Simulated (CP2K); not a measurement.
**GFN2-xTB run of TiBr2F2 (SMILES [F][Ti]([F])([Br])[Br])**

What is the energy change on altering one bond length of TiBr2F2 at GFN2-xTB? 

Program for the calculation: CP2K 2026.2.

5 further runs of the same task are left out: 2 that didn't finish, 3 set aside as unsound or not needed.

### Step 1. The structure to begin with

TiBr2F2: 5 atoms, total charge 0, spin state singlet. As SMILES, `[F][Ti]([F])([Br])[Br]`. The shape comes from a force field and isn't a relaxed structure.

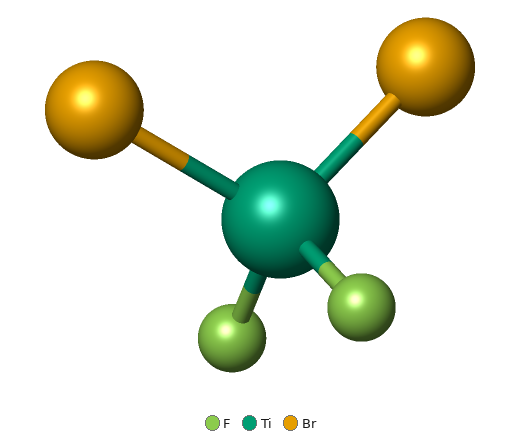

The structure, seen from a chosen angle (fluorine green, titanium teal, bromine amber).

### Step 2. Energy and gradient at GFN2-xTB

molecule.xyz reads:

```xyz
5

F      0.062900    -0.415000     1.975800
Ti     0.072300    -0.087900     0.065000
F      1.487000    -1.101100    -0.701600
Br    -2.011100    -0.808600    -0.961800
Br     0.438700     2.339000    -0.418800
```

job.py reads:

```python
import numpy as np
from ase.io import read
from ase.calculators.cp2k import CP2K

atoms = read("molecule.xyz")
atoms.set_cell([15.5, 15.4, 14.9])
atoms.center()
template = """
&FORCE_EVAL
   METHOD Quickstep
   &DFT
      &QS
         METHOD XTB
         EPS_DEFAULT 1.0E-10
         &XTB
            GFN_TYPE TBLITE
            &TBLITE
               METHOD GFN2
            &END TBLITE
            CHECK_ATOMIC_CHARGES F
         &END XTB
      &END QS
      &POISSON
         PERIODIC NONE
         POISSON_SOLVER ANALYTIC
      &END POISSON
      &SCF
         SCF_GUESS ATOMIC
         EPS_SCF 1.0E-06
         MAX_SCF 150
         ADDED_MOS 2
         &DIAGONALIZATION
            ALGORITHM STANDARD
         &END DIAGONALIZATION
         &MIXING
            METHOD DIRECT_P_MIXING
            ALPHA 0.4
         &END MIXING
         &SMEAR ON
            METHOD FERMI_DIRAC
            ELECTRONIC_TEMPERATURE [K] 300
         &END SMEAR
      &END SCF
      &PRINT
         &MOMENTS
            PERIODIC F
            REFERENCE COM
            MAX_MOMENT 1
         &END MOMENTS
         &MO ON
            ENERGIES T
            OCCUPATION_NUMBERS T
            NDIGITS 6
            &EACH
               QS_SCF 0
            &END EACH
            ADD_LAST NUMERIC
         &END MO
         &HIRSHFELD OFF
         &END HIRSHFELD
      &END PRINT
   &END DFT
   &SUBSYS
   &END SUBSYS
&END FORCE_EVAL
"""
calc = CP2K(command="cp2k.psmp -s", label="mol", inp=template, basis_set=None, basis_set_file=None, potential_file=None, pseudo_potential=None, xc=None, cutoff=None, max_scf=None, charge=None, uks=False,
            force_eval_method=None, print_level="LOW", poisson_solver=None, stress_tensor=False)
atoms.calc = calc
e = atoms.get_potential_energy()
f = atoms.get_forces()
print(f"energy = {e:.6f} eV")
print("forces (eV/angstrom):")
for s, v in zip(atoms.get_chemical_symbols(), f):
    print(f"{s:2s} {v[0]:10.5f} {v[1]:10.5f} {v[2]:10.5f}")
```

Launch:

```console
OMP_NUM_THREADS=1 python job.py
```

Standard output:

```text
energy = -525.930651 eV
forces (eV/angstrom):
F    -0.05265    0.24182   -1.14599
Ti    0.15351    0.32468    0.10238
F    -0.69727    0.53770    0.33473
Br    0.76590    0.24225    0.41413
Br   -0.16949   -1.34644    0.29474
```

mol.out:

```text
CP2K| version string:                                       CP2K version 2026.2
 CP2K| Input file name                                                   mol.inp

[... 16 lines left out ...]
 *** WARNING in qs_kind_types.F:2330 :: Information provided in the input ***
[... 65 lines left out ...]
  Step     Update method      Time    Convergence         Total energy    Change
[... 36 lines left out ...]
  Repulsive potential energy:                                   0.01520686957259
[... 2 lines left out ...]
  Non-self consistent dispersion energy:                        0.00000279721661
[... 4 lines left out ...]
  Total energy:                                               -19.32759662049246
[... 3 lines left out ...]
 TB_DIPOLE| Ref. Point [Bohr]      14.42725839      14.06794832      12.48195439
[... 2 lines left out ...]
 TB_DIPOLE| Derivative [a.u.]       0.00000000       0.00000000       0.00000000
[... 39 lines left out ...]
 -------------------------------------------------------------------------------
```

Wall time 0.9 s (1 thread of Arm Neoverse V1, shared host).

### Step 3. The distorted shape, same level

Changes to molecule.xyz since step 2:

```diff
@@ -2,3 +2,3 @@
 
-F      0.062900    -0.415000     1.975800
+F      0.053500    -0.742094     3.886565
 Ti     0.072300    -0.087900     0.065000
```

calc.py reads:

```python
import numpy as np
from ase.io import read
from ase.calculators.cp2k import CP2K

atoms = read("molecule.xyz")
atoms.set_cell([15.5, 15.4, 16.8])
atoms.center()
template = """
&FORCE_EVAL
    METHOD Quickstep
    &DFT
        &QS
            METHOD XTB
            EPS_DEFAULT 1.0E-10
            &XTB
                GFN_TYPE TBLITE
                &TBLITE
                    METHOD GFN2
                &END TBLITE
                CHECK_ATOMIC_CHARGES F
            &END XTB
        &END QS
        &POISSON
            PERIODIC NONE
            POISSON_SOLVER ANALYTIC
        &END POISSON
        &SCF
            SCF_GUESS ATOMIC
            EPS_SCF 1.0E-06
            MAX_SCF 150
            ADDED_MOS 2
            &DIAGONALIZATION
                ALGORITHM STANDARD
            &END DIAGONALIZATION
            &MIXING
                METHOD DIRECT_P_MIXING
                ALPHA 0.4
            &END MIXING
            &SMEAR ON
                METHOD FERMI_DIRAC
                ELECTRONIC_TEMPERATURE [K] 300
            &END SMEAR
        &END SCF
        &PRINT
            &MOMENTS
                PERIODIC F
                REFERENCE COM
                MAX_MOMENT 1
            &END MOMENTS
            &MO ON
                ENERGIES T
                OCCUPATION_NUMBERS T
                NDIGITS 6
                &EACH
                    QS_SCF 0
                &END EACH
                ADD_LAST NUMERIC
            &END MO
            &HIRSHFELD OFF
            &END HIRSHFELD
        &END PRINT
    &END DFT
    &SUBSYS
    &END SUBSYS
&END FORCE_EVAL
"""
cp2k = CP2K(command="cp2k.psmp -s", label="qs", inp=template, basis_set=None, basis_set_file=None, potential_file=None, pseudo_potential=None, xc=None, cutoff=None, max_scf=None, charge=None, uks=False,
            force_eval_method=None, print_level="LOW", poisson_solver=None, stress_tensor=False)
atoms.calc = cp2k
e = atoms.get_potential_energy()
f = atoms.get_forces()
print(f"energy = {e:.6f} eV")
print("forces (eV/angstrom):")
for s, v in zip(atoms.get_chemical_symbols(), f):
    print(f"{s:2s} {v[0]:10.5f} {v[1]:10.5f} {v[2]:10.5f}")
```

Launch:

```console
OMP_NUM_THREADS=1 python calc.py
```

Standard output:

```text
energy = -519.478529 eV
forces (eV/angstrom):
F    -0.01943    0.32978   -1.81082
Ti    0.10255    0.04642    2.35579
F    -0.20632    0.24719   -0.28330
Br    0.19614    0.08642   -0.15529
Br   -0.07294   -0.70980   -0.10637
```

qs.out:

```text
CP2K| version string:                                       CP2K version 2026.2
 CP2K| Input file name                                                    qs.inp

[... 16 lines left out ...]
 *** WARNING in qs_kind_types.F:2330 :: Information provided in the input ***
[... 65 lines left out ...]
  Step     Update method      Time    Convergence         Total energy    Change
[... 102 lines left out ...]
  Repulsive potential energy:                                   0.01305158144276
[... 2 lines left out ...]
  Non-self consistent dispersion energy:                        0.00000750339039
[... 4 lines left out ...]
  Total energy:                                               -19.09048550661190
[... 3 lines left out ...]
 TB_DIPOLE| Ref. Point [Bohr]      14.42588470      14.02014773      12.75101671
[... 2 lines left out ...]
 TB_DIPOLE| Derivative [a.u.]       0.00000000       0.00000000       0.00000000
[... 38 lines left out ...]
 -------------------------------------------------------------------------------
```

Run time: 1 s. Hardware: 1 thread of Arm Neoverse V1, shared host.

### Step 4. Outcome

At GFN2-xTB:

| quantity | value |
| --- | --- |
| first shape: total energy | -19.32760 Eh |
| first shape: dipole moment (from atomic charges alone) | 2.89 D |
| first shape: HOMO energy | -12.66 eV |
| first shape: LUMO energy | -7.09 eV |
| first shape: HOMO–LUMO gap | 5.58 eV |
| distorted shape: total energy | -19.09049 Eh |
| distorted shape: dipole moment (from atomic charges alone) | 8.82 D |
| distorted shape: HOMO energy | -10.34 eV |
| distorted shape: LUMO energy | -8.99 eV |
| distorted shape: HOMO–LUMO gap | 1.35 eV |
| energy change with the F1–Ti2 bond stretched from 1.939 to 3.877 Å | 6.452 eV |

What this shows: One bond (distorted shape) is far stretched, which a spin-restricted single reference describes badly. With the F1–Ti2 bond stretched from 1.939 to 3.877 Å the energy rises by 6.45 eV (149 kcal/mol). The first shape isn't relaxed at this level, so the change isn't measured from a minimum. A restricted reference can't describe the breaking bond well at this length. The dipole (first shape) comes from point charges on the atoms alone, without atomic dipoles, so it is partial. The dipole (distorted shape) comes from point charges on the atoms alone, without atomic dipoles, so it is partial.
